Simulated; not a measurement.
```yaml
crystal:
  lattice:
    - [3.54703, 0.00000, 0.00000]
    - [-1.77351, 3.07182, 0.00000]
    - [0.00000, 0.00000, 40.97710]
  atoms:
    - { symbol: Ta, position: [0.33333, 0.66667, 0.16667] }
    - { symbol: Ta, position: [0.00000, 0.00000, 0.50000] }
    - { symbol: Ta, position: [0.66667, 0.33333, 0.83333] }
    - { symbol: Tl, position: [0.00000, 0.00000, 0.00000] }
    - { symbol: Tl, position: [0.66667, 0.33333, 0.33333] }
    - { symbol: Tl, position: [0.33333, 0.66667, 0.66667] }
    - { symbol: Tl, position: [0.33333, 0.66667, 0.07590] }
    - { symbol: Tl, position: [0.00000, 0.00000, 0.40924] }
    - { symbol: Tl, position: [0.66667, 0.33333, 0.74257] }
    - { symbol: Tl, position: [0.33333, 0.66667, 0.25743] }
    - { symbol: Tl, position: [0.00000, 0.00000, 0.59076] }
    - { symbol: Tl, position: [0.66667, 0.33333, 0.92410] }
    - { symbol: P, position: [0.66667, 0.33333, 0.12994] }
    - { symbol: P, position: [0.33333, 0.66667, 0.46328] }
    - { symbol: P, position: [0.00000, 0.00000, 0.79661] }
    - { symbol: P, position: [0.00000, 0.00000, 0.20339] }
    - { symbol: P, position: [0.66667, 0.33333, 0.53672] }
    - { symbol: P, position: [0.33333, 0.66667, 0.87006] }
```

Space group R-3m; a cell that goes back to a database of computed crystals (as listed there, or changed since), not necessarily the ambient phase; a generated structure, not necessarily the stable one.

The calculation used DFT PBE, scalar-relativistic, plane waves, PAW.

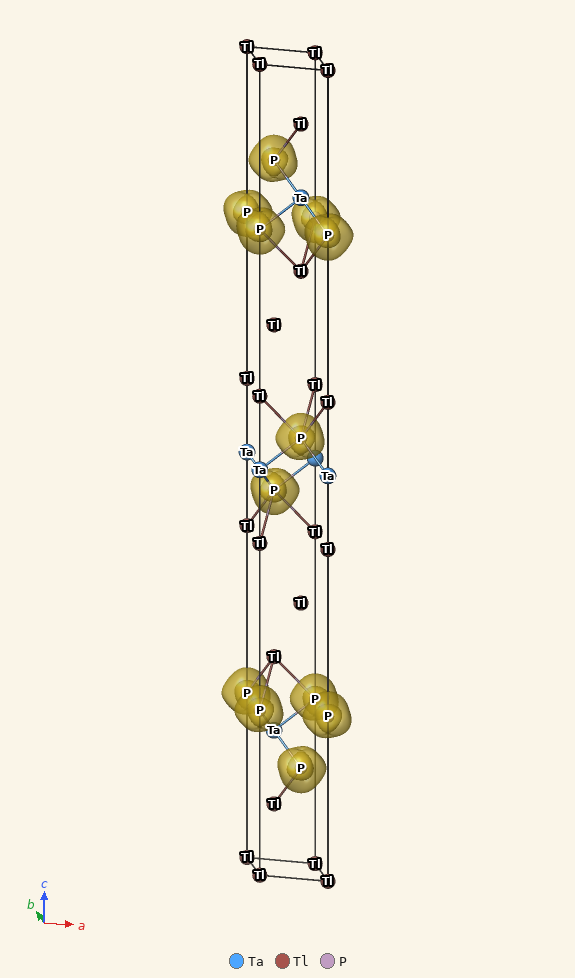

TaTl$_{3}$P$_{2}$. Isosurface of the ELF at 0.7 (yellow), seen slightly off an axis. Core shells and regions of very low density are left out. Sticks mark near contacts.

Core electrons are frozen (PAW), and the valence fields are smoothed inside the atomic spheres.

Where are the electrons localised?

The surface consists of six regions wrapped around P (the valence shell of each), counted in one cell of 18 atoms. Regions shared between cells count once. Profiles from the grid: Ta–P (2.54 Å): the ELF peaks at about 0.85 in the valence shell of P, 0.8 Å from its nucleus, and is about 0.45 at the midpoint. Tl–P (3.02 Å): the ELF peaks at about 0.85 in the valence shell of P, 0.9 Å from its nucleus, and drops to about 0.20 between the two atoms.

What Bader charges does the calculation give?

Electrons move from Ta towards P. Bader charges: Ta +1.52, Tl +0.05 to +0.23 and P −1.02 e.

The PBE single point behind this (6 atoms in its input) needed 7.5 min (wall time) on one thread of Arm Neoverse N1, with a peak memory of 1.6 GiB. The command was `dft run input.yaml --threads 1 --pin off --max-ram 2560MiB --backend cpu --events-out ev --progress --plain --runs-dir out`. The host was shared with other jobs. The program was a development build.
